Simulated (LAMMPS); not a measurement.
Geometry relaxation, with input and output: Ge5Si

System: Ge5Si (6 atoms in the cell).
Method: classical potential SiCGe.tersoff (style tersoff) (LAMMPS 22 Jul 2025 update 4).

The structure was built on a prototype by a generator. The geometry comes from this level: r2SCAN.

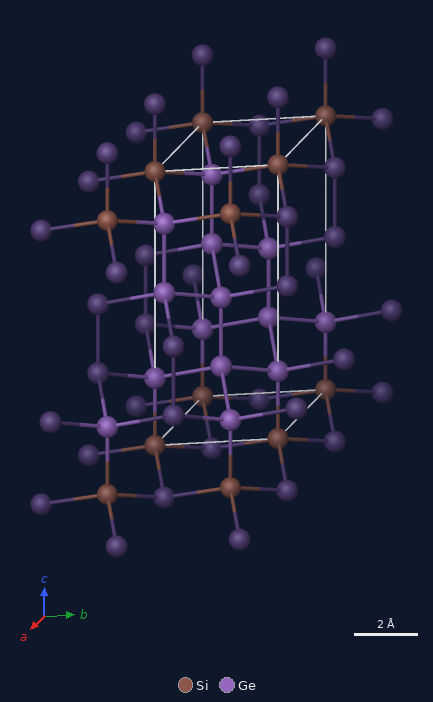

**Figure 1.** The starting structure (ball-and-stick view of the cell of the calculation, repeated 2 × 1 × 1, seen at an oblique angle; neighbours outside the cell are drawn fainter). An atom can appear more than once, as a periodic image. Near neighbours in the periodic cell (some may lie outside the picture): Si has 4 Ge at 2.40 to 2.43 Å; Ge has 4 Ge at 2.44 to 2.46 Å; Ge has 1 Ge at 2.46 Å and 3 Si at 2.43 Å; Ge has 3 Ge at 2.45 Å and 1 Si at 2.40 Å.

### Input file
```
units metal
boundary p p p
atom_style atomic
read_data data.lmp
pair_style tersoff
pair_coeff * * SiCGe.tersoff Si(D) Ge
thermo_style custom step pe press pxx pyy pzz pyz pxz pxy vol fmax
thermo_modify format float %.8f
dump 1 all custom 10 dump.lmp id type x y z fx fy fz
dump_modify 1 sort id format float %.8f
thermo 10
fix 1 all box/relax tri 0.0 vmax 0.001
min_style cg
minimize 0.0 1.0e-6 400 4000
minimize 0.0 1.0e-6 400 4000
unfix 1
undump 1
write_dump all custom end.lmp id type x y z modify sort id format float %.8f
run 0
```

### File data.lmp
```
crystal

6 atoms
2 atom types

0.0 3.98434947 xlo xhi
0.0 3.45054786 ylo yhi
0.0 9.72984515 zlo zhi
-1.99217473 -0.00000000 0.00000000 xy xz yz

Masses

1 28.0850
2 72.6300

Atoms

1 1 1.99217473 3.45054786 9.72899559
2 2 1.99217473 1.15018262 6.50047075
3 2 -0.00000000 2.30036524 3.22595483
4 2 1.99217473 1.15018262 8.95903557
5 2 -0.00000000 2.30036524 5.67575053
6 2 0.00000000 0.00000000 2.39671203
```

Run on 1 thread of Arm Neoverse V1, 24 GiB of memory available, shared host.

Launch command:
```bash
lmp -in in.lmp -log none -nocite
```

### What the program printed
```
using 1 OpenMP thread(s) per MPI task
Reading data file ...
  triclinic box = (0 0 0) to (3.9843495 3.4505479 9.7298451) with tilt (-1.9921747 -0 0)
WARNING: Triclinic box skew is large. LAMMPS will run inefficiently. (src/src/domain.cpp:221)
  1 by 1 by 1 MPI processor grid
  reading atoms ...
  6 atoms
  read_data CPU = 0.000 seconds
Neighbor list info ...
  max neighbors/atom: 2000, page size: 100000
  master list distance cutoff = 5.1
  ghost atom cutoff = 5.1
  binsize = 2.55, bins = 3 2 4
  1 neighbor lists, perpetual/occasional/extra = 1 0 0
  (1) pair tersoff, perpetual
      attributes: full, newton on
      pair build: full/bin/atomonly
      stencil: full/bin/3d
      bin: standard
Setting up cg style minimization ...
  Unit style    : metal
  Current step  : 0
WARNING: Energy due to 6 extra global DOFs will be included in minimizer energies
 (src/src/min.cpp:222)
Per MPI rank memory allocation (min/avg/max) = 4.201 | 4.201 | 4.201 Mbytes
   Step         PotEng         Press           Pxx            Pyy            Pzz            Pyz            Pxz            Pxy           Volume          Fmax
         0  -23.84934030 -4581.92852662 -6011.54653517 -6011.54718467 -1722.69186001 -0.00009657 0.00111112 -0.00214512 133.76774556 0.06697722
        10  -23.85108890 30.55150900 10.04106473 9.67951095 71.93395133 -0.02735032 -64.13873639 180.74284234 132.97332613 0.00503585
        20  -23.85109550 -0.55994768 -2.14120018 -2.14668104 2.60803817 0.01003152 2.25119514 -4.93946900 132.97802892 0.00012211
        30  -23.85109551 -0.01155805 -0.01204012 0.03234196 -0.05497600 0.00951561 0.05662152 -0.05191539 132.97792375 0.00000290
        40  -23.85109551 -0.00113572 -0.00843687 0.00120417 0.00382553 0.00095500 -0.00390421 -0.01076464 132.97792190 0.00000024
        41  -23.85109551 0.00018660 -0.00261445 -0.00249541 0.00566965 -0.00058861 -0.00685451 0.00167584 132.97792169 0.00000007
Loop time of 0.00143492 on 1 procs for 41 steps with 6 atoms

100.1% CPU use with 1 MPI tasks x 1 OpenMP threads

Minimization stats:
  Stopping criterion = force tolerance
  Energy initial, next-to-last, final =
     -23.8493402982395  -23.8510955092478  -23.8510955092481
  Force two-norm initial, final = 0.73166502 6.3821896e-07
  Force max component initial, final = 0.50191169 4.705967e-07
  Final line search alpha, max atom move = 1 4.705967e-07
  Iterations, force evaluations = 41 79

MPI task timing breakdown:
Section |  min time  |  avg time  |  max time  |%varavg| %total
---------------------------------------------------------------
Pair    | 0.0008014  | 0.0008014  | 0.0008014  |   0.0 | 55.85
Neigh   | 0          | 0          | 0          |   0.0 |  0.00
Comm    | 6.1083e-05 | 6.1083e-05 | 6.1083e-05 |   0.0 |  4.26
Output  | 0.00012703 | 0.00012703 | 0.00012703 |   0.0 |  8.85
Modify  | 0          | 0          | 0          |   0.0 |  0.00
Other   |            | 0.0004454  |            |       | 31.04

Nlocal:              6 ave           6 max           6 min
Histogram: 1 0 0 0 0 0 0 0 0 0
Nghost:            186 ave         186 max         186 min
Histogram: 1 0 0 0 0 0 0 0 0 0
Neighs:              0 ave           0 max           0 min
Histogram: 1 0 0 0 0 0 0 0 0 0
FullNghs:          168 ave         168 max         168 min
Histogram: 1 0 0 0 0 0 0 0 0 0

Total # of neighbors = 168
Ave neighs/atom = 28
Neighbor list builds = 0
Dangerous builds = 0
Setting up cg style minimization ...
  Unit style    : metal
  Current step  : 41
WARNING: Energy due to 6 extra global DOFs will be included in minimizer energies
 (src/src/min.cpp:222)
Per MPI rank memory allocation (min/avg/max) = 5.452 | 5.452 | 5.452 Mbytes
   Step         PotEng         Press           Pxx            Pyy            Pzz            Pyz            Pxz            Pxy           Volume          Fmax
        41  -23.85109551 0.00018660 -0.00261445 -0.00249541 0.00566965 -0.00058861 -0.00685451 0.00167584 132.97792169 0.00000007
        42  -23.85109551 -0.00010751 0.00063859 0.00063414 -0.00159525 -0.00058455 -0.00628072 0.00112879 132.97792174 0.00000012
Loop time of 7.9809e-05 on 1 procs for 1 steps with 6 atoms

100.2% CPU use with 1 MPI tasks x 1 OpenMP threads

Minimization stats:
  Stopping criterion = force tolerance
  Energy initial, next-to-last, final =
      -23.851095509248   -23.851095509248  -23.8510955092482
  Force two-norm initial, final = 6.3741583e-07 3.5742249e-07
  Force max component initial, final = 4.7057144e-07 2.1285253e-07
  Final line search alpha, max atom move = 1 2.1285253e-07
  Iterations, force evaluations = 1 2

MPI task timing breakdown:
Section |  min time  |  avg time  |  max time  |%varavg| %total
---------------------------------------------------------------
Pair    | 3.2142e-05 | 3.2142e-05 | 3.2142e-05 |   0.0 | 40.27
Neigh   | 0          | 0          | 0          |   0.0 |  0.00
Comm    | 2.591e-06  | 2.591e-06  | 2.591e-06  |   0.0 |  3.25
Output  | 0          | 0          | 0          |   0.0 |  0.00
Modify  | 0          | 0          | 0          |   0.0 |  0.00
Other   |            | 4.508e-05  |            |       | 56.48

Nlocal:              6 ave           6 max           6 min
Histogram: 1 0 0 0 0 0 0 0 0 0
Nghost:            186 ave         186 max         186 min
Histogram: 1 0 0 0 0 0 0 0 0 0
Neighs:              0 ave           0 max           0 min
Histogram: 1 0 0 0 0 0 0 0 0 0
FullNghs:          168 ave         168 max         168 min
Histogram: 1 0 0 0 0 0 0 0 0 0

Total # of neighbors = 168
Ave neighs/atom = 28
Neighbor list builds = 0
Dangerous builds = 0
WARNING: No fixes with time integration, atoms won't move
Setting up Verlet run ...
  Unit style    : metal
  Current step  : 42
  Time step     : 0.001
Per MPI rank memory allocation (min/avg/max) = 3.076 | 3.076 | 3.076 Mbytes
   Step         PotEng         Press           Pxx            Pyy            Pzz            Pyz            Pxz            Pxy           Volume          Fmax
        42  -23.85109551 -0.00010751 0.00063859 0.00063414 -0.00159525 -0.00058455 -0.00628071 0.00112879 132.97792174 0.00000012
Loop time of 1.555e-06 on 1 procs for 0 steps with 6 atoms

0.0% CPU use with 1 MPI tasks x 1 OpenMP threads

MPI task timing breakdown:
Section |  min time  |  avg time  |  max time  |%varavg| %total
---------------------------------------------------------------
Pair    | 0          | 0          | 0          |   0.0 |  0.00
Neigh   | 0          | 0          | 0          |   0.0 |  0.00
Comm    | 0          | 0          | 0          |   0.0 |  0.00
Output  | 0          | 0          | 0          |   0.0 |  0.00
Modify  | 0          | 0          | 0          |   0.0 |  0.00
Other   |            | 1.555e-06  |            |       |100.00

Nlocal:              6 ave           6 max           6 min
Histogram: 1 0 0 0 0 0 0 0 0 0
Nghost:            186 ave         186 max         186 min
Histogram: 1 0 0 0 0 0 0 0 0 0
Neighs:              0 ave           0 max           0 min
Histogram: 1 0 0 0 0 0 0 0 0 0
FullNghs:          168 ave         168 max         168 min
Histogram: 1 0 0 0 0 0 0 0 0 0

Total # of neighbors = 168
Ave neighs/atom = 28
Neighbor list builds = 0
Dangerous builds = 0
```

### Trajectory as extended XYZ (Å, eV, eV/Å), 7 frames, from step=0 to step=42
```
6
Lattice="3.9843 0.0000 0.0000 -1.9922 3.4505 0.0000 0.0000 0.0000 9.7298" Properties=species:S:1:pos:R:3:forces:R:3 step=0 energy=-23.84934 pressure_GPa=-0.46
Si    1.9922    3.4505    9.7290    0.0000   0.0000  -0.0397
Ge    1.9922    1.1502    6.5005    0.0000   0.0000   0.0351
Ge    0.0000    2.3004    3.2260    0.0000   0.0000  -0.0192
Ge    1.9922    1.1502    8.9590    0.0000   0.0000  -0.0549
Ge    0.0000    2.3004    5.6758    0.0000   0.0000   0.0117
Ge    0.0000    0.0000    2.3967    0.0000   0.0000   0.0670
6
Lattice="3.9726 0.0000 0.0000 -1.9870 3.4404 0.0000 0.0000 -0.0000 9.7291" Properties=species:S:1:pos:R:3:forces:R:3 step=10 energy=-23.85109 pressure_GPa=0.00
Si    1.9915    3.4455    9.7276   -0.0026   0.0000  -0.0039
Ge    1.9920    1.1519    6.5029   -0.0028   0.0000  -0.0040
Ge    0.0054    2.2987    3.2278   -0.0028   0.0000   0.0050
Ge    1.9919    1.1519    8.9536    0.0027   0.0000  -0.0031
Ge    0.0054    2.2987    5.6758    0.0028   0.0000   0.0049
Ge    0.0058    0.0051    2.3988    0.0027   0.0000   0.0011
6
Lattice="3.9727 0.0000 0.0000 -1.9863 3.4404 0.0000 -0.0000 0.0000 9.7293" Properties=species:S:1:pos:R:3:forces:R:3 step=20 energy=-23.85110 pressure_GPa=-0.00
Si    1.9922    3.4455    9.7273    0.0001   0.0000  -0.0001
Ge    1.9922    1.1519    6.5027    0.0001   0.0000  -0.0001
Ge    0.0058    2.2987    3.2283    0.0001   0.0000   0.0001
Ge    1.9922    1.1519    8.9532   -0.0001   0.0000  -0.0001
Ge    0.0058    2.2987    5.6762   -0.0001   0.0000   0.0001
Ge    0.0058    0.0051    2.3989   -0.0001   0.0000   0.0000
6
Lattice="3.9727 0.0000 0.0000 -1.9863 3.4404 0.0000 -0.0000 0.0000 9.7293" Properties=species:S:1:pos:R:3:forces:R:3 step=30 energy=-23.85110 pressure_GPa=-0.00
Si    1.9922    3.4455    9.7273    0.0000   0.0000   0.0000
Ge    1.9922    1.1519    6.5027    0.0000   0.0000   0.0000
Ge    0.0058    2.2987    3.2283    0.0000   0.0000   0.0000
Ge    1.9922    1.1519    8.9532    0.0000   0.0000   0.0000
Ge    0.0058    2.2987    5.6762    0.0000   0.0000   0.0000
Ge    0.0058    0.0051    2.3989    0.0000   0.0000   0.0000
6
Lattice="3.9727 0.0000 0.0000 -1.9863 3.4404 0.0000 0.0000 0.0000 9.7293" Properties=species:S:1:pos:R:3:forces:R:3 step=40 energy=-23.85110 pressure_GPa=-0.00
Si    1.9922    3.4455    9.7273    0.0000   0.0000   0.0000
Ge    1.9922    1.1519    6.5027    0.0000   0.0000   0.0000
Ge    0.0058    2.2987    3.2283    0.0000   0.0000   0.0000
Ge    1.9922    1.1519    8.9532    0.0000   0.0000   0.0000
Ge    0.0058    2.2987    5.6762    0.0000   0.0000   0.0000
Ge    0.0058    0.0051    2.3989    0.0000   0.0000   0.0000
6
Lattice="3.9727 0.0000 0.0000 -1.9863 3.4404 0.0000 0.0000 0.0000 9.7293" Properties=species:S:1:pos:R:3:forces:R:3 step=41 energy=-23.85110 pressure_GPa=0.00
Si    1.9922    3.4455    9.7273    0.0000   0.0000   0.0000
Ge    1.9922    1.1519    6.5027    0.0000   0.0000   0.0000
Ge    0.0058    2.2987    3.2283    0.0000   0.0000   0.0000
Ge    1.9922    1.1519    8.9532    0.0000   0.0000   0.0000
Ge    0.0058    2.2987    5.6762    0.0000   0.0000   0.0000
Ge    0.0058    0.0051    2.3989    0.0000   0.0000   0.0000
6
Lattice="3.9727 0.0000 0.0000 -1.9863 3.4404 0.0000 0.0000 0.0000 9.7293" Properties=species:S:1:pos:R:3:forces:R:3 step=42 energy=-23.85110 pressure_GPa=-0.00
Si    1.9922    3.4455    9.7273    0.0000   0.0000   0.0000
Ge    1.9922    1.1519    6.5027    0.0000   0.0000   0.0000
Ge    0.0058    2.2987    3.2283    0.0000   0.0000   0.0000
Ge    1.9922    1.1519    8.9532    0.0000   0.0000   0.0000
Ge    0.0058    2.2987    5.6762    0.0000   0.0000   0.0000
Ge    0.0058    0.0051    2.3989    0.0000   0.0000   0.0000
```

### Results in brief

```json
{"quantity": "outcome", "value": "converged"}
{"quantity": "space group (tolerance 0.01 Å)", "value": "P3m1 (156)"}
{"quantity": "potential energy", "value": "−23.8511 eV"}
{"quantity": "pressure", "value": "0.00 GPa"}
{"quantity": "final volume", "value": "132.98 Å³"}
{"quantity": "final cell", "value": "a = 3.973 Å, b = 3.973 Å, c = 9.729 Å, α = 90.00°, β = 90.00°, γ = 120.00°"}
{"quantity": "peak memory", "value": "0.031 GiB"}
```

Run time: the LAMMPS run behind this (6 atoms in its input) took 0.11 s (wall time) on one thread of Arm Neoverse V1. The machine was shared with other jobs.
